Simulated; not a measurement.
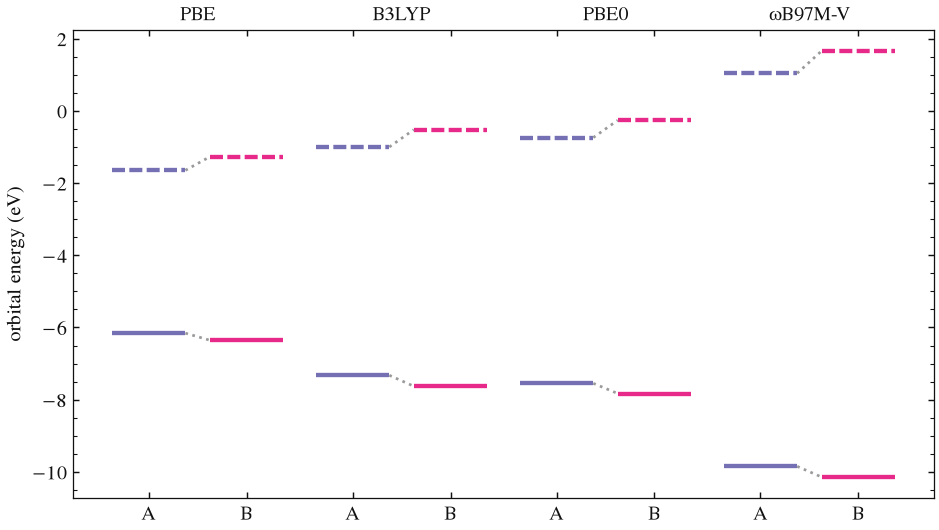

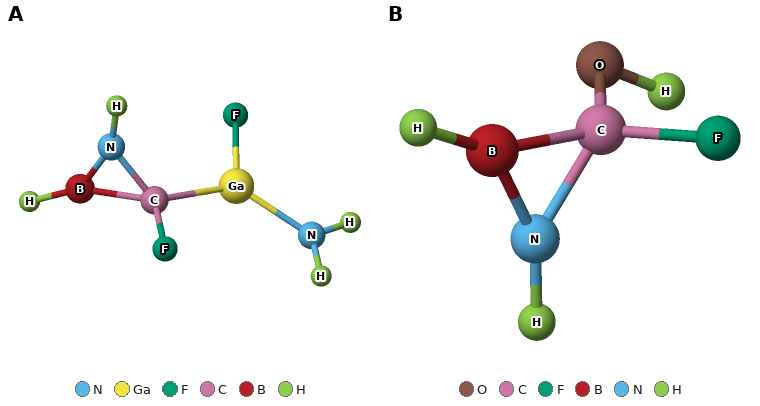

One change: A, CH₄BF₂GaN₂ (SMILES [NH2][Ga]([F])[C@]1(F)BN1), becomes B, CH₃BFNO (SMILES O[C@@]1(F)BN1). GaNH₂F (bound through Ga) on C is replaced by OH. HOMO (solid) and LUMO (dashed) computed in def2-TZVPP at PBE0-D4/def2-TZVP geometries, both minima by their frequencies, gas phase. Empty levels above zero depend strongly on the basis.

Q: What does the change do to HOMO and LUMO?

A: PBE: the HOMO falls by 0.20 eV, the LUMO rises by 0.38 eV, and the separation goes from 4.51 to 5.08 eV. B3LYP: the HOMO falls by 0.30 eV, the LUMO rises by 0.48 eV, and the separation goes from 6.32 to 7.11 eV. PBE0: the HOMO falls by 0.28 eV, the LUMO rises by 0.48 eV, and the separation goes from 6.81 to 7.57 eV. ωB97M-V: the HOMO falls by 0.30 eV, the LUMO rises by 0.62 eV, and the separation goes from 10.89 to 11.81 eV.

Q: Do the functionals agree on the effect?

A: They agree on the direction for both levels; the HOMO shift lies between −0.30 and −0.20 eV and the LUMO shift between 0.38 and 0.62 eV, while the separations themselves differ by up to 6.7 eV between functionals.

Known limits of this run: one conformer of each flexible molecule.
